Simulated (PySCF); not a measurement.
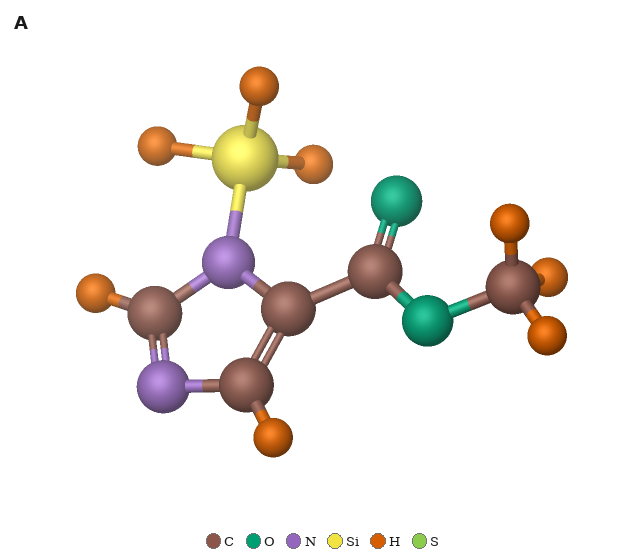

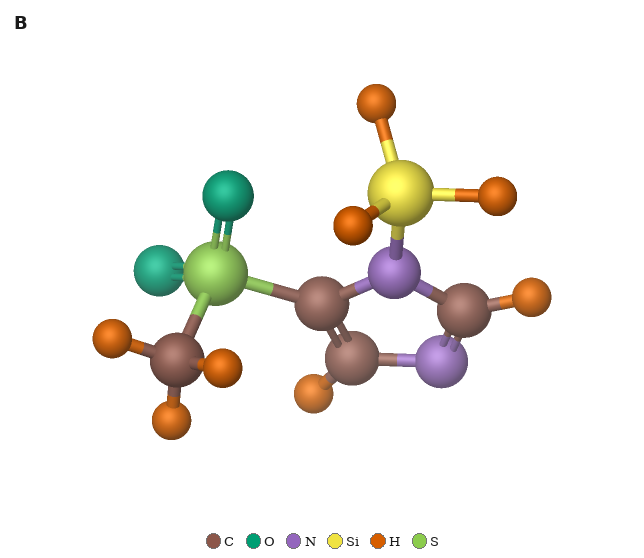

Two related species, optimised with PBE0-D3(BJ)/def2-SVP; properties computed with PySCF 2.14.0. Both: charge 0, singlet.

Question: Identify both.

Answer: A is C5H8N2O2Si (COC(=O)c1cncn1[SiH3]), B is C4H8N2O2SSi (CS(=O)(=O)c1cncn1[SiH3]).

Compare them. With KT3/pcSseg-1: dipole moment (D), HOMO–LUMO gap (eV), HOMO energy (Kohn–Sham orbital) (eV), shielding of Si (ppm). With CAM-B3LYP/def2-SVPD: lowest vertical singlet excitation (eV), mean static polarisability (bohr³). With PBE0/pcSseg-1: Hirshfeld charge of Si (e), IAO charge of Si (e). With PBE0-D3(BJ)/def2-SVP: mean Si–H length (Å), mean Si–N length (Å).

```csv
quantity,A,B
dipole moment (D),2.16,3.62
HOMO–LUMO gap (eV),4.08,4.73
HOMO energy (Kohn–Sham orbital) (eV),−6.10,−6.46
shielding of Si (ppm),420.5,418.1
lowest vertical singlet excitation (eV),5.40,6.06
mean static polarisability (bohr³),105.6,109.8
Hirshfeld charge of Si (e),0.36,0.36
IAO charge of Si (e),0.73,0.73
mean Si–H length (Å),1.487,1.486
mean Si–N length (Å),1.803,1.812
```

Each is one conformer, and no frequency run is at hand to confirm it as a minimum.

Run times: 8 timed runs behind this (inputs of 18 atoms) took 35 s to 7.2 min of wall time each (median 1.7 min), on one thread of Arm Neoverse V1 or Arm Neoverse V2. Among them: PBE0/pcSseg-1 NMR shielding (2 runs), 35 to 51 s each; TDDFT CAM-B3LYP/def2-SVPD (2 runs), 5.3 to 7.2 min each. The times give a sense of scale, and aren't a controlled comparison. The hosts were shared with other jobs.
